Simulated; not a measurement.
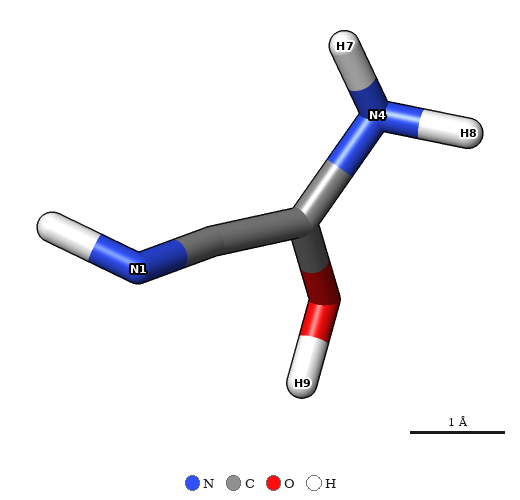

Figure 1. The structure as given in the input (stick view, seen at a tilt; atoms are numbered from 1 in the order of the input). Bond lengths as drawn: C–C 1.31 Å, C–N 1.23 to 1.40 Å, C–O 1.37 Å, H–N 1.01 to 1.02 Å and H–O 0.96 Å.

C$_{2}$H$_{4}$N$_{2}$O (charge +1): single-point calculation

System: C$_{2}$H$_{4}$N$_{2}$O, charge +1, multiplicity 2.
Method: wB97X/6-31G*, UKS.

The geometry is that of the parent species in another charge or spin state. The geometry comes from this level: PBE0-D4/def2-TZVP.

Input:
```yaml
basis:
  gaussian:
    orbitals: 6-31G_st_-spherical.json
crystal:
  periodic: [false, false, false]
  atoms:
    - {symbol: "N", position_ang: [0.060400, 2.088800, -0.524300]}
    - {symbol: C, position_ang: [-0.039400, 0.921100, -0.136400]}
    - {symbol: C, position_ang: [0.028900, -0.321900, 0.282000]}
    - {symbol: N, position_ang: [-0.110400, -1.439500, -0.544700]}
    - {symbol: O, position_ang: [0.120600, -0.665300, 1.607600]}
    - {symbol: H, position_ang: [-0.844800, 2.534800, -0.702400]}
    - {symbol: H, position_ang: [-0.457900, -1.209500, -1.462700]}
    - {symbol: H, position_ang: [0.740400, -1.985900, -0.610800]}
    - {symbol: H, position_ang: [0.590700, 0.031200, 2.074800]}
total_charge: 1
magnetization:
  spin_polarized: true
  initial_magnetization: 1
hamiltonian:
  xc: {name: wB97X}
accuracy: high
output: {orbitals: {seedname: orbitals}}
```

Run on 1 thread of Arm Neoverse V2, 24 GiB of memory available, shared host.

Launched with:
```bash
dft run job.yaml --threads 1 --pin off --max-ram 2610MiB --events-out events.jsonl --progress --plain --runs-dir runs
```

Log:
```
Functional definition: wB97X
  name "wB97X"
  parameter omega = 0.3/bohr
  parameter cx = 0.157706
  parameter cx1 = 0.726479
  parameter cx2 = 1.04760
  parameter cx3 = -5.70635
  parameter cx4 = 13.2794
  parameter css1 = -4.33879
  parameter css2 = 18.2308
  parameter css3 = -31.7430
  parameter css4 = 17.2901
  parameter cos1 = 2.37031
  parameter cos2 = -11.3995
  parameter cos3 = 6.58405
  parameter cos4 = -3.78132
  exchange = spin_sum(e_x_unif_sr(omega)*poly(b97_u_x, 1 - cx, cx1, cx2, cx3, cx4)) + cx*exact_x_sr(omega)
      + exact_x_lr(omega)
  correlation = spin_sum(e_c_pw_same_spin*poly(b97_u_same, 1, css1, css2, css3, css4))
      + integral(e_c_pw_opposite_spin*poly(b97_u_opposite, 1, cos1, cos2, cos3, cos4))
1820 factors; integrals over basis functions are off by at most 3.3e-9 eV
318 factors; integrals over basis functions are off by at most 2.6e-9 eV
mean field evaluation 1: about -7146.3459 eV, gradient 4.4e1 eV
mean field evaluation 2: about -7146.0360 eV, gradient 4.7e1 eV
mean field evaluation 4: about -7153.5758 eV, gradient 2.2e0 eV
mean field evaluation 8: about -7153.8000 eV, gradient 2.8e-1 eV
mean field evaluation 16: about -7153.8014 eV, gradient 5.1e-3 eV
mean field evaluation 32: about -7153.8014 eV, gradient 2.0e-6 eV
mean field -7153.80143631 eV, -262.8973537636 hartree, gradient 9.8e-8 eV, S^2 0.756372; 0 other end points of the search recorded, 0 dependent functions left out
reference -7153.80143449 eV, -262.8973536966 hartree; 19, 18 occupied and 59, 60 virtual orbitals, 1820 factors
Total energy: -7153.80143449 eV, -262.8973536966 hartree
```

Results in brief:

- outcome: converged
- total energy: −262.897354 hartree
- basis functions: 78
- ⟨S²⟩: 0.756
- SCF solution under orbital rotations: stable
- HOMO (either spin): −15.25 eV
- LUMO (either spin): −7.89 eV
- wall time: 47 s
- peak memory: 0.72 GiB
